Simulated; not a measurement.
## Electronic structure of C in real space

C, 162 atoms, a = 22.15 Å, b = 22.15 Å, c = 16.00 Å, α = 90.00°, β = 90.00°, γ = 60.00°.

Theory: DFT PBE, scalar-relativistic, plane waves, PAW.

In a PAW calculation such maps are meaningful between the atoms, not at the nuclei.

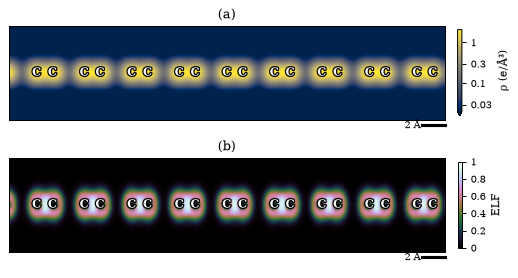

Figure 1. (a) valence pseudo-density; (b) electron localisation function on the (11̄0) plane of the calculation cell, a cut from vacuum to vacuum.

Q: What does the map show?

A: Atoms in the plane: C. C–C (1.42 Å): ρ at the midpoint is about 2 e/Å³; the ELF peaks at about 0.95 between the atoms. The density dies away to nearly zero in the vacuum.

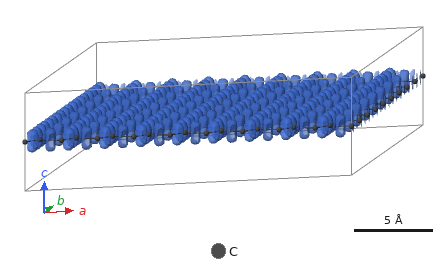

Figure 2. Isosurface of the ELF at 0.75 (blue), seen slightly off an axis. Core shells and regions of very low density are left out. Sticks mark near contacts.

Q: Describe the localisation domains.

A: The ELF exceeds this value in 243 regions between bonded C–C atoms, counted in one cell of 162 atoms. Counts are for one cell; the picture repeats the cell along the surface.

Q: Metal or insulator at this level of theory?

A: It is metallic or semimetallic at this level of theory: no gap opens.

Time and hardware: the PBE single point behind this (162 atoms in its input) took 3.8 min of wall time on 16 threads of Intel Xeon 6975P-C (Granite Rapids), with a peak memory of 27 GiB. The command was `dft run input.yaml --threads 16 --pin off --max-ram 40960MiB --backend cpu --events-out ev --progress --plain --runs-dir out`. The host was shared with other jobs. The program was a development build.
